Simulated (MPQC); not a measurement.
# AlH2OF (SMILES [OH][AlH][F]): UPBE/DZ (Dunning)

What is the vertical ionisation energy of AlH2OF at UPBE/DZ (Dunning)? 

The calculation is run with MPQC 2.3.1.

6 further runs of the same task are left out: 3 that didn't finish, 3 set aside as unsound or not needed.

### Step 1. The system as given

AlH2OF: 5 atoms, total charge 0, spin state singlet. As SMILES, `[OH][AlH][F]`. Geometry: a GFN2-xTB relaxation, a rough one for these elements and not checked as a minimum. This is one conformer, not always the lowest.

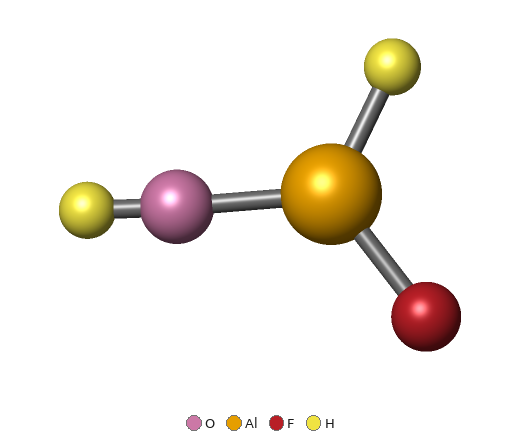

Viewed from a chosen angle; oxygen pink, aluminium amber, fluorine red, hydrogen yellow.

### Step 2. A single-point energy at UPBE/DZ (Dunning)

job.in reads:

```
% emacs should use -*- KeyVal -*- mode
molecule<Molecule>: (
   symmetry = auto
   unit = angstrom
   { atoms geometry } = {
      O  [ -1.021720 0.325810 -0.327270 ]
      Al [ 0.472970 -0.139110 0.144100 ]
      F  [ 0.778780 -1.566900 0.912060 ]
      H  [ -1.871140 0.628670 -0.614330 ]
      H  [ 1.641100 0.751530 -0.114560 ]
   }
)
basis<GaussianBasisSet>: (
   name = "DZ (Dunning)"
   molecule = $:molecule
)
mpqc: (
   checkpoint = no
   savestate = no
   restart = no
   do_energy = yes
   do_gradient = no
   optimize = no
   mole<UKS>: (
      molecule = $:molecule
      basis = $:basis
      total_charge = 0
      multiplicity = 1
      memory = 1000000000
      print_evals = yes
      print_npa = yes
      maxiter = 100
      functional<StdDenFunctional>: ( name = "PBE" )
      integrator<RadialAngularIntegrator>: ( grid = fine )
      guess_wavefunction<UHF>: (
         molecule = $:molecule
         total_charge = 0
         multiplicity = 1
         memory = 1000000000
         value_accuracy = 1e-3
         basis<GaussianBasisSet>: (
            name = "MINI (Huzinaga)"
            molecule = $:molecule
         )
      )
   )
)
```

On the command line:

```sh
$ mpqc job.in > job.out
```

Output:

```text
MPQC: Massively Parallel Quantum Chemistry
[...]
      USCF::init: total charge = 0
[...]
      iter     1 energy = -414.4133014282 delta = 4.86277e-01
[...]
  Integrated electron density error = 0.001866376417
  iter     1 energy = -418.0219805485 delta = 1.53933e-01
  Integrated electron density error = 0.001859173078
  iter     2 energy = -418.3743627768 delta = 3.87245e-02
[...]
  Integrated electron density error = -0.000024561534
  iter    14 energy = -418.4768902947 delta = 8.97565e-06
  Integrated electron density error = -0.000024561550
  iter    15 energy = -418.4768902239 delta = 9.04737e-06
  Integrated electron density error = -0.000024561814
  iter    16 energy = -418.4768901915 delta = 5.32179e-06
  Integrated electron density error = -0.000024561822
  iter    17 energy = -418.4768901876 delta = 1.12225e-06
[...]
  <S^2>      = -0.000000
  total scf energy = -418.4768901876
Value of the MolecularEnergy: -418.4768901876
[...]
        symmetry = c1
[...]
        nbasis = 42
[...]
      nalpha = 16
      nbeta = 16
[...]
```

It took 20 s on 1 thread of Intel Xeon at 2.50GHz (Skylake/Cascade Lake), shared host.

### Step 3. The doublet cation at the same level

input.in reads:

```
% AlFH2O
molecule<Molecule>: (
  symmetry = auto
  unit = angstrom
  { atoms geometry } = {
    O  [ -1.021720 0.325810 -0.327270 ]
    Al [ 0.472970 -0.139110 0.144100 ]
    F  [ 0.778780 -1.566900 0.912060 ]
    H  [ -1.871140 0.628670 -0.614330 ]
    H  [ 1.641100 0.751530 -0.114560 ]
  }
)
basis<GaussianBasisSet>: (
  name = "DZ (Dunning)"
  molecule = $:molecule
)
mpqc: (
  checkpoint = no
  savestate = no
  restart = no
  do_energy = yes
  do_gradient = no
  optimize = no
  mole<UKS>: (
    molecule = $:molecule
    basis = $:basis
    total_charge = 1
    multiplicity = 2
    memory = 1000000000
    print_evals = yes
    print_npa = yes
    maxiter = 100
    functional<StdDenFunctional>: ( name = "PBE" )
    integrator<RadialAngularIntegrator>: ( grid = fine )
    guess_wavefunction<UHF>: (
      molecule = $:molecule
      total_charge = 1
      multiplicity = 2
      memory = 1000000000
      value_accuracy = 1e-3
      basis<GaussianBasisSet>: (
        name = "MINI (Huzinaga)"
        molecule = $:molecule
      )
    )
  )
)
```

On the command line:

```sh
$ mpqc -o input.out input.in
```

Output:

```text
MPQC: Massively Parallel Quantum Chemistry
[...]
      USCF::init: total charge = 1
[...]
      iter     1 energy = -413.7920149247 delta = 4.73184e-01
[...]
  Integrated electron density error = 0.001894511048
  iter     1 energy = -417.5752986607 delta = 1.51786e-01
  Integrated electron density error = 0.002412547768
  iter     2 energy = -417.9314101622 delta = 3.88414e-02
[...]
  Integrated electron density error = -0.000023767391
  iter    61 energy = -418.0624590545 delta = 1.66005e-06
  Integrated electron density error = -0.000023766994
  iter    62 energy = -418.0624590475 delta = 1.29498e-06
  Integrated electron density error = -0.000023766775
  iter    63 energy = -418.0624590454 delta = 1.22448e-06
  Integrated electron density error = -0.000023766435
  iter    64 energy = -418.0624590448 delta = 1.07951e-06
[...]
  <S^2>      = 0.753822
  total scf energy = -418.0624590448
Value of the MolecularEnergy: -418.0624590448
[...]
        symmetry = c1
[...]
        nbasis = 42
[...]
      nalpha = 16
      nbeta = 15
[...]
```

Wall time 85 s (1 thread of Intel Xeon at 2.50GHz (Skylake/Cascade Lake), shared host).

### Step 4. Summary of results

At UPBE/DZ (Dunning):

| quantity | value |
| --- | --- |
| singlet AlH2OF: total energy | -418.47689 Eh |
| doublet cation: total energy | -418.06246 Eh |
| doublet cation: ⟨S²⟩ | 0.754 |
| vertical ionisation energy (to the doublet cation) | 11.277 eV |

**Reading.** The vertical ionisation energy comes to 11.28 eV (260 kcal/mol).
